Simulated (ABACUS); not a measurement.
Geometry relaxation, with input and output: CsLiCr2Te2S3 (part 1 of 5)

- system: CsLiCr2Te2S3 (P3m1, 9 atoms in the cell)
- method: Kohn-Sham DFT of a periodic cell, LDA, GBRV ultrasoft 1.5 LDA (ABACUS 3.10.1)

The structure was built on a prototype by a generator; it need not be a known phase. The run did not end well.

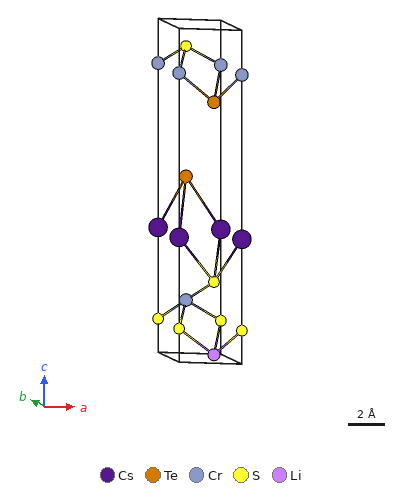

**Figure 1.** The starting structure (ball-and-stick view of the cell of the calculation, seen slightly off an axis). An atom can appear more than once, as a periodic image.

### Input file
```python
"""ABACUS run from a structure file: ASE reads it, the script writes STRU, KPT and INPUT."""
import re
import subprocess
from ase.io import read
from ase.units import Bohr

atoms = read("CsLiCr2Te2S3.xyz")
atoms = atoms[(-atoms.numbers).argsort(kind="stable")]  # ABACUS lists atoms element by element
pseudo = {'Cs': 'cs_lda_v1.uspp.F.UPF', 'Te': 'te_lda_v1.uspp.F.UPF', 'Cr': 'cr_lda_v1.5.uspp.F.UPF', 'S': 's_lda_v1.4.uspp.F.UPF', 'Li': 'li_lda_v1.4.uspp.F.UPF'}
orbital = {}
magmoms = [0.0, 0.0, 0.0, 3.0, 3.0, 0.0, 0.0, 0.0, 0.0]
kmesh = [6, 6, 1]
params = {
    'suffix': 'CsLiCr2Te2S3',
    'calculation': 'cell-relax',
    'basis_type': 'pw',
    'pseudo_dir': './',
    'symmetry': 1,
    'dft_functional': 'pz',
    'ecutwfc': 40,
    'pseudo_rcut': 10,
    'nspin': 2,
    'nbands': 45,
    'ks_solver': 'dav',
    'smearing_method': 'fd',
    'smearing_sigma': 0.00367493,
    'scf_thr': 1e-08,
    'scf_nmax': 100,
    'mixing_type': 'broyden',
    'mixing_beta': 0.4,
    'cal_force': 1,
    'cal_stress': 1,
    'ecutrho': 320,
    'relax_nmax': 60,
    'force_thr_ev': 0.01,
    'relax_method': 'cg',
    'out_stru': 1,
    'stress_thr': 0.2,
    'press1': 50,
    'press2': 50,
    'press3': 50,
    'kpar': 4,
}

symbols = atoms.get_chemical_symbols()
elements = list(dict.fromkeys(symbols))
lines = ["ATOMIC_SPECIES"] + [f"{e} {atoms.get_masses()[symbols.index(e)]:.4f} {pseudo[e]}" for e in elements]
if orbital:
    lines += ["", "NUMERICAL_ORBITAL"] + [orbital[e] for e in elements]
lines += ["", "LATTICE_CONSTANT", f"{1 / Bohr:.10f}", "", "LATTICE_VECTORS"]
lines += [" ".join(f"{x:.10f}" for x in v) for v in atoms.cell]
lines += ["", "ATOMIC_POSITIONS", "Direct"]
for e in elements:
    lines += ["", e, "0.0", str(symbols.count(e))]
    for i, p in enumerate(atoms.get_scaled_positions(wrap=False)):
        if symbols[i] == e:
            mag = "" if magmoms is None else " mag " + " ".join(str(x) for x in (magmoms[i] if isinstance(magmoms[i], list) else [magmoms[i]]))
            lines.append(" ".join(f"{x:.10f}" for x in p) + " 1 1 1" + mag)
open("STRU", "w").write("\n".join(lines) + "\n")
open("KPT", "w").write("K_POINTS\n0\nGamma\n%d %d %d 0 0 0\n" % tuple(kmesh))
open("INPUT", "w").write("INPUT_PARAMETERS\n" + "".join(f"{k:<20s}{v}\n" for k, v in params.items()))

done = subprocess.run(['mpirun', '-np', '4', 'abacus'])
if done.returncode:
    raise SystemExit(done.returncode)
log = open("OUT.CsLiCr2Te2S3/running_cell-relax.log").read()
print("final energy (eV):", re.findall(r"FINAL_ETOT_IS (\S+)", log))
```

### File CsLiCr2Te2S3.xyz
```
9
Lattice="3.6035800000 0.0000000000 0.0000000000 -1.8017900000 3.1207900000 0.0000000000 0.0000000000 0.0000000000 19.0665100000" Properties=species:S:1:pos:R:3 pbc="T T T"
Cs     0.0000000000      0.0000000000      7.1306840749
Li     1.8018080179      1.0402529307      0.3063988157
Cr     0.0000000000      0.0000000000     16.5186522687
Cr    -0.0000180179      2.0805370693      3.2094656283
Te    -0.0000180179      2.0805370693     10.2751329041
Te     1.8018080179      1.0402529307     14.7338362676
S      0.0000000000      0.0000000000      1.9123709530
S     -0.0000180179      2.0805370693     17.7166010920
S      1.8018080179      1.0402529307      4.4630886608
```

### File INPUT
```
INPUT_PARAMETERS
suffix              CsLiCr2Te2S3
calculation         cell-relax
basis_type          pw
pseudo_dir          ./
symmetry            1
dft_functional      pz
ecutwfc             40
pseudo_rcut         10
nspin               2
nbands              45
ks_solver           dav
smearing_method     fd
smearing_sigma      0.00367493
scf_thr             1e-08
scf_nmax            100
mixing_type         broyden
mixing_beta         0.4
cal_force           1
cal_stress          1
ecutrho             320
relax_nmax          60
force_thr_ev        0.01
relax_method        cg
out_stru            1
stress_thr          0.2
press1              50
press2              50
press3              50
kpar                4
```

### File STRU
```
ATOMIC_SPECIES
Cs 132.9055 cs_lda_v1.uspp.F.UPF
Te 127.6000 te_lda_v1.uspp.F.UPF
Cr 51.9961 cr_lda_v1.5.uspp.F.UPF
S 32.0600 s_lda_v1.4.uspp.F.UPF
Li 6.9400 li_lda_v1.4.uspp.F.UPF

LATTICE_CONSTANT
1.8897261258

LATTICE_VECTORS
3.6035800000 0.0000000000 0.0000000000
-1.8017900000 3.1207900000 0.0000000000
0.0000000000 0.0000000000 19.0665100000

ATOMIC_POSITIONS
Direct

Cs
0.0
1
0.0000000000 0.0000000000 0.3739900000 1 1 1 mag 0.0

Te
0.0
2
0.3333300000 0.6666700000 0.5389100000 1 1 1 mag 0.0
0.6666700000 0.3333300000 0.7727600000 1 1 1 mag 0.0

Cr
0.0
2
0.0000000000 0.0000000000 0.8663700000 1 1 1 mag 3.0
0.3333300000 0.6666700000 0.1683300000 1 1 1 mag 3.0

S
0.0
3
0.0000000000 0.0000000000 0.1003000000 1 1 1 mag 0.0
0.3333300000 0.6666700000 0.9292000000 1 1 1 mag 0.0
0.6666700000 0.3333300000 0.2340800000 1 1 1 mag 0.0

Li
0.0
1
0.6666700000 0.3333300000 0.0160700000 1 1 1 mag 0.0
```

### File KPT
```
K_POINTS
0
Gamma
6 6 1 0 0 0
```

Run on 4 threads of AMD EPYC (Zen 3), 192 GiB of memory available, shared host.

Run as:
```bash
OMP_NUM_THREADS=1 python run_abacus.py > log
```

### Log
```
ABACUS v3.10.1

               Atomic-orbital Based Ab-initio Computation at UStc

 ------------------------------------------------------------------------------------

 READING GENERAL INFORMATION
                           global_out_dir = OUT.CsLiCr2Te2S3/
                           global_in_card = INPUT
                               pseudo_dir = ./
                              orbital_dir =
                                    DSIZE = 4
                                    GSIZE = 1

 READING UNITCELL INFORMATION
                                    ntype = 5
                  lattice constant (Bohr) = 1.88973
              lattice constant (Angstrom) = 1

 READING ATOM TYPE 1
                               atom label = Cs
                      L=0, number of zeta = 1
                      L=1, number of zeta = 1
                      L=2, number of zeta = 1
             number of atom for this type = 1
               magnetization of element 1 = 0

 READING ATOM TYPE 2
                               atom label = Te
                      L=0, number of zeta = 1
                      L=1, number of zeta = 1
                      L=2, number of zeta = 1
             number of atom for this type = 2
               magnetization of element 2 = 0

 READING ATOM TYPE 3
                               atom label = Cr
                      L=0, number of zeta = 1
                      L=1, number of zeta = 1
                      L=2, number of zeta = 1
             number of atom for this type = 2
               magnetization of element 3 = 3

 READING ATOM TYPE 4
                               atom label = S
                      L=0, number of zeta = 1
                      L=1, number of zeta = 1
                      L=2, number of zeta = 1
             number of atom for this type = 3
               magnetization of element 4 = 0

 READING ATOM TYPE 5
                               atom label = Li
                      L=0, number of zeta = 1
                      L=1, number of zeta = 1
                      L=2, number of zeta = 1
             number of atom for this type = 1
               magnetization of element 5 = 0

                        TOTAL ATOM NUMBER = 9
DIRECT COORDINATES
    atom                   x                   y                   z     mag                  vx                  vy                  vz
taud_Cs1            0.0000000000        0.0000000000        0.3739900000  0.0000        0.0000000000        0.0000000000        0.0000000000
taud_Te1            0.3333300000        0.6666700000        0.5389100000  0.0000        0.0000000000        0.0000000000        0.0000000000
taud_Te2            0.6666700000        0.3333300000        0.7727600000  0.0000        0.0000000000        0.0000000000        0.0000000000
taud_Cr1            0.0000000000        0.0000000000        0.8663700000  3.0000        0.0000000000        0.0000000000        0.0000000000
taud_Cr2            0.3333300000        0.6666700000        0.1683300000  3.0000        0.0000000000        0.0000000000        0.0000000000
taud_S1            0.0000000000        0.0000000000        0.1003000000  0.0000        0.0000000000        0.0000000000        0.0000000000
taud_S2            0.3333300000        0.6666700000        0.9292000000  0.0000        0.0000000000        0.0000000000        0.0000000000
taud_S3            0.6666700000        0.3333300000        0.2340800000  0.0000        0.0000000000        0.0000000000        0.0000000000
taud_Li1            0.6666700000        0.3333300000        0.0160700000  0.0000        0.0000000000        0.0000000000        0.0000000000

                          Volume (Bohr^3) = 1446.99
                             Volume (A^3) = 214.422

 Lattice vectors: (Cartesian coordinate: in unit of a_0)
             +3.60358                  +0                  +0
             -1.80179            +3.12079                  +0
                   +0                  +0            +19.0665
 Reciprocal vectors: (Cartesian coordinate: in unit of 2 pi/a_0)
            +0.277502           +0.160216                  -0
                   -0           +0.320432                  -0
                   +0                  -0           +0.052448
 The esolver type has been set to : ksdft_pw

                PAO radial cut off (Bohr) = 10

 Read in pseudopotential file is cs_lda_v1.uspp.F.UPF
                     pseudopotential type = US
          exchange-correlation functional = PZ
                 nonlocal core correction = 1
                        valence electrons = 9
                                     lmax = 2
                           number of zeta = 5
                     number of projectors = 6
                           L of projector = 0
                           L of projector = 0
                           L of projector = 1
                           L of projector = 1
                           L of projector = 2
                           L of projector = 2
                PAO radial cut off (Bohr) = 10

 Read in pseudopotential file is te_lda_v1.uspp.F.UPF
                     pseudopotential type = US
          exchange-correlation functional = PZ
                 nonlocal core correction = 1
                        valence electrons = 6
                                     lmax = 2
                           number of zeta = 2
                     number of projectors = 5
                           L of projector = 0
                           L of projector = 0
                           L of projector = 1
                           L of projector = 1
                           L of projector = 2
                PAO radial cut off (Bohr) = 10

 Read in pseudopotential file is cr_lda_v1.5.uspp.F.UPF
                     pseudopotential type = US
          exchange-correlation functional = PZ
                 nonlocal core correction = 1
                        valence electrons = 14
                                     lmax = 2
                           number of zeta = 4
                     number of projectors = 6
                           L of projector = 0
                           L of projector = 0
                           L of projector = 1
                           L of projector = 1
                           L of projector = 2
                           L of projector = 2
                PAO radial cut off (Bohr) = 10

 Read in pseudopotential file is s_lda_v1.4.uspp.F.UPF
                     pseudopotential type = US
          exchange-correlation functional = PZ
                 nonlocal core correction = 1
                        valence electrons = 6
                                     lmax = 2
                           number of zeta = 2
                     number of projectors = 6
                           L of projector = 0
                           L of projector = 0
                           L of projector = 1
                           L of projector = 1
                           L of projector = 2
                           L of projector = 2
                PAO radial cut off (Bohr) = 10

 Read in pseudopotential file is li_lda_v1.4.uspp.F.UPF
                     pseudopotential type = US
          exchange-correlation functional = PZ
                 nonlocal core correction = 0
                        valence electrons = 3
                                     lmax = 1
                           number of zeta = 3
                     number of projectors = 5
                           L of projector = 0
                           L of projector = 0
                           L of projector = 0
                           L of projector = 1
                           L of projector = 1
     initial pseudo atomic orbital number = 58
 The readin total magnetization is 6

 SETUP THE ELECTRONS NUMBER
            electron number of element Cs = 9
      total electron number of element Cs = 9
            electron number of element Te = 6
      total electron number of element Te = 12
            electron number of element Cr = 14
      total electron number of element Cr = 28
             electron number of element S = 6
       total electron number of element S = 18
            electron number of element Li = 3
      total electron number of element Li = 3
            AUTOSET number of electrons:  = 70
                           occupied bands = 35
                                   NBANDS = 45
                                   NLOCAL = 81

%%%%%%%%%%%%%%%%%%%%%%%%%%%%%%%%%%%%%%%%%%%%%%%%%%%%%%%%%%%%%%%%%%%%%%%%%%%%%%%%%%%%%%%%%%%%%%%%%%%%%%%%%%
 Warning: the number of valence electrons in pseudopotential > 1 for Cs: [Xe] 6s1
 Warning: the number of valence electrons in pseudopotential > 6 for Cr: [Ar] 3d5 4s1
 Warning: the number of valence electrons in pseudopotential > 1 for Li: [He] 2s1
 Pseudopotentials with additional electrons can yield (more) accurate outcomes, but may be less efficient.
 If you're confident that your chosen pseudopotential is appropriate, you can safely ignore this warning.
%%%%%%%%%%%%%%%%%%%%%%%%%%%%%%%%%%%%%%%%%%%%%%%%%%%%%%%%%%%%%%%%%%%%%%%%%%%%%%%%%%%%%%%%%%%%%%%%%%%%%%%%%%

 SETUP THE PLANE WAVE BASIS
 energy cutoff for charge/potential (unit:Ry) = 160
            fft grid for charge/potential = [ 27, 27, 150 ]
                        fft grid division = [ 1, 1, 1 ]
        big fft grid for charge/potential = [ 40, 40, 216 ]
                                     nbxx = 345600
                                     nrxx = 109350

 SETUP PLANE WAVES FOR CHARGE/POTENTIAL
                    number of plane waves = 49555
                         number of sticks = 511

 PARALLEL PW FOR CHARGE/POTENTIAL
     PROC   COLUMNS(POT)             PW
        1            511          49555
 --------------- sum -------------------
        1            511          49555
                            number of |g| = 6811
                                  max |g| = 14.4588
                                  min |g| = 0

 energy cutoff for dense charge/potential (unit:Ry) = 320
      fft grid for dense charge/potential = [ 40, 40, 216 ]
                                     nrxx = 345600

 SETUP PLANE WAVES FOR dense CHARGE/POTENTIAL
                    number of plane waves = 140023
                         number of sticks = 1027

 PARALLEL PW FOR dense CHARGE/POTENTIAL
     PROC   COLUMNS(POT)             PW
        1           1027         140023
 --------------- sum -------------------
        1           1027         140023
                            number of |g| = 18728
                                  max |g| = 28.9322
                                  min |g| = 0

----------- Double Check Mixing Parameters Begin ------------
mixing_type: broyden
mixing_beta: 0.4
mixing_gg0: 1
mixing_gg0_min: 0.1
mixing_beta_mag: 1.6
mixing_gg0_mag: 0
mixing_ndim: 8
----------- Double Check Mixing Parameters End ------------

 LATTICE VECTORS: (CARTESIAN COORDINATE: IN UNIT OF A0)
             +3.60358                  +0                  +0
             -1.80179            +3.12079                  +0
                   +0                  +0            +19.0665
                       right hand lattice = 1
                                   NORM_A = 3.60358
                                   NORM_B = 3.60358
                                   NORM_C = 19.0665
                           ALPHA (DEGREE) = 90
                           BETA  (DEGREE) = 90
                           GAMMA (DEGREE) = 120

 The lattice vectors have been changed (STRU_SIMPLE.cif)

(for optimal symmetric configuration:)
                             BRAVAIS TYPE = 4
                     BRAVAIS LATTICE NAME = 04. Hexagonal cell
                                    ibrav = 4
                                    IBRAV = 4
                                  BRAVAIS = HEXAGONAL CELL
                       LATTICE CONSTANT A = 3.60358
                                C/A RATIO = 5.29099
Original cell was already a primitive cell.
                        ROTATION MATRICES = 24
              PURE POINT GROUP OPERATIONS = 2
                   SPACE GROUP OPERATIONS = 2
                                       C2 = 0
                                       C3 = 0
                                       C4 = 0
                                       C6 = 0
                                       S1 = 1
                                       S3 = 0
                                       S4 = 0
                                       S6 = 0
                              POINT GROUP = C_1h
                                       C2 = 0
                                       C3 = 0
                                       C4 = 0
                                       C6 = 0
                                       S1 = 1
                                       S3 = 0
                                       S4 = 0
                                       S6 = 0
               POINT GROUP IN SPACE GROUP = C_1h
```

Cost: the LDA cell relaxation behind this (9 atoms in its input) was stopped at its time limit after 22 min of wall time on 4 MPI ranks of AMD EPYC 7R43 (Zen 3). The machine was shared with other jobs, which can slow a run.
